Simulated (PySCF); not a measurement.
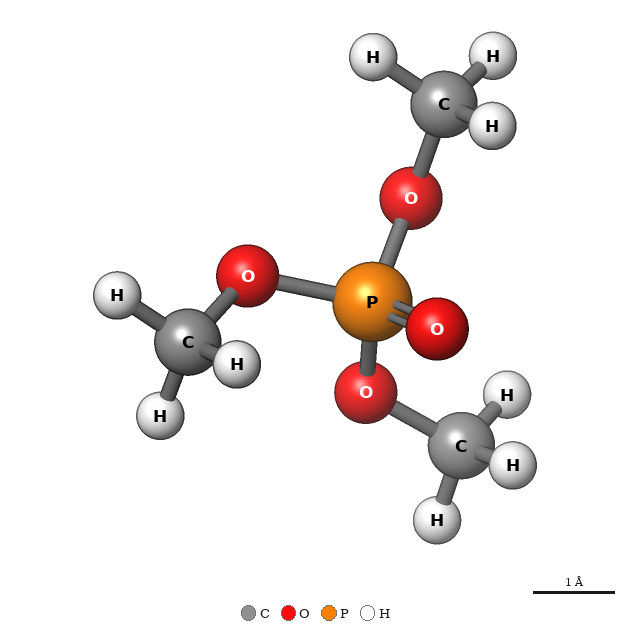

A ball-and-stick model of a molecule. Multiple sticks mark multiple bonds (one Kekulé form).

The computed structure is the end point of a PBE0-D3(BJ)/def2-SVP optimisation. No frequency run is at hand to confirm it as a minimum.

**Count the atoms of each element.**

C3H9O4P, 17 atoms: 3 carbon, 9 hydrogen, 4 oxygen and 1 phosphorus.

**How many bonds of each kind are drawn?**

9 C–H, 4 O–P, 3 C–O.

More results for the same structure follow; atom numbers are the same in all pictures, views and colours differ.

## NMR shielding

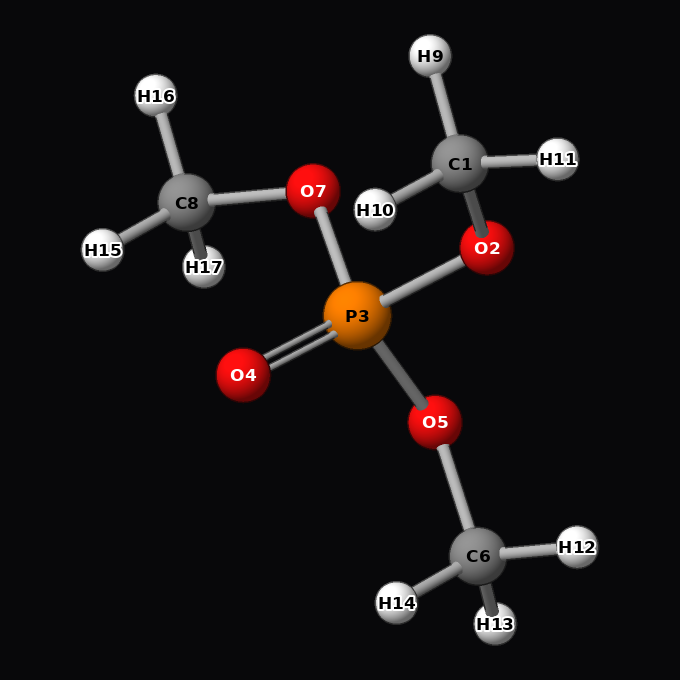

The questions are on isotropic NMR shieldings of the H atoms. No frequency run is at hand to confirm it as a minimum. Properties computed with GIAO PBE0/STO-3G NMR shielding, non-relativistic, gas phase (PySCF 2.14.0).

List the isotropic NMR shieldings of the H atoms.

```
atom  σ (ppm)
  H9    30.79
 H10    30.74
 H11    30.42
 H12    30.75
 H13    30.41
 H14    30.77
 H15    30.74
 H16    30.42
 H17    30.75
```

## Levels of theory compared

No frequency run is at hand to confirm it as a minimum. Program: PySCF 2.14.0.

At this fixed geometry, give HOMO energy (eV) at these levels: HF/pcSseg-1; KT2/pcSseg-1; PBE0/6-311+G(2d,p); PBE0/6-31G; PBE0/6-31G*; PBE0/STO-3G.

```tsv
level	HOMO energy (eV)
HF/pcSseg-1	−12.48
KT2/pcSseg-1	−6.82
PBE0/6-311+G(2d,p)	−8.44
PBE0/6-31G	−8.48
PBE0/6-31G*	−8.10
PBE0/STO-3G	−3.36
```

## Charges

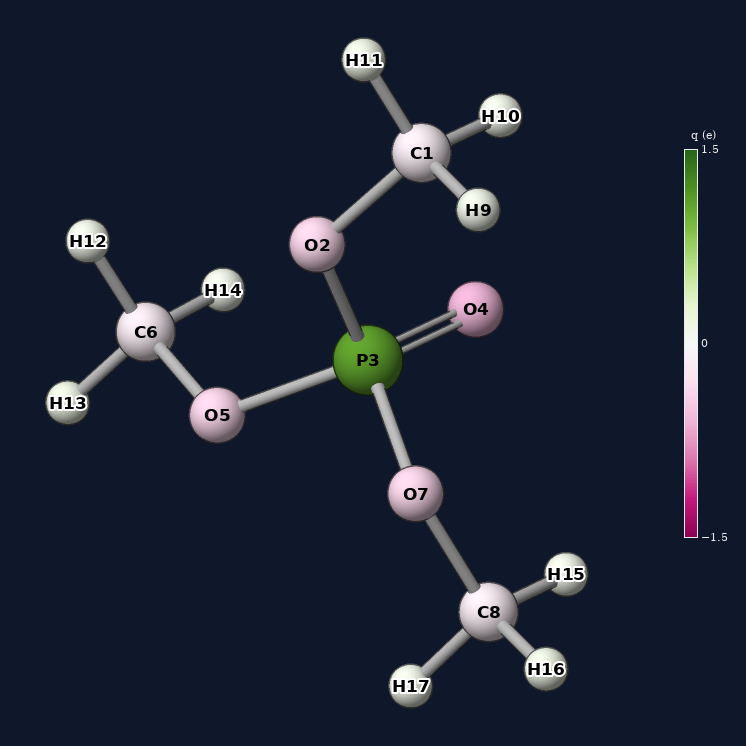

Atoms are coloured by their ESP-fitted charges. No frequency run is at hand to confirm it as a minimum. Properties computed with PBE0/6-31G*, gas phase (PySCF 2.14.0).

**Which atom carries the highest charge (most positive or least negative)?**

P3 (1.08 e).

**And the lowest?**

O4 (−0.58 e).

Give the ESP-fitted charges atom by atom.

```csv
atom,value (e)
C1,−0.12
O2,−0.36
P3,1.08
O4,−0.58
O5,−0.36
C6,−0.14
O7,−0.36
C8,−0.12
H9,0.10
H10,0.09
H11,0.13
H12,0.10
H13,0.13
H14,0.10
H15,0.09
H16,0.12
H17,0.10
```

Wall times with 17 atoms in the input: PBE0/STO-3G NMR shielding, 5.7 s; PBE0/6-31G NMR shielding, 12 s; HF/pcSseg-1 NMR shielding, 13 s; PBE0/6-31G* NMR shielding, 16 s; KT2/pcSseg-1 NMR shielding, 37 s; PBE0/6-311+G(2d,p) NMR shielding, 47 s; PBE0-D3(BJ)/def2-SVP geometry optimisation, 95 s. They ran on one thread of Arm Neoverse V1. This isn't a like-for-like benchmark. The hosts were shared with other jobs, which can slow a run.
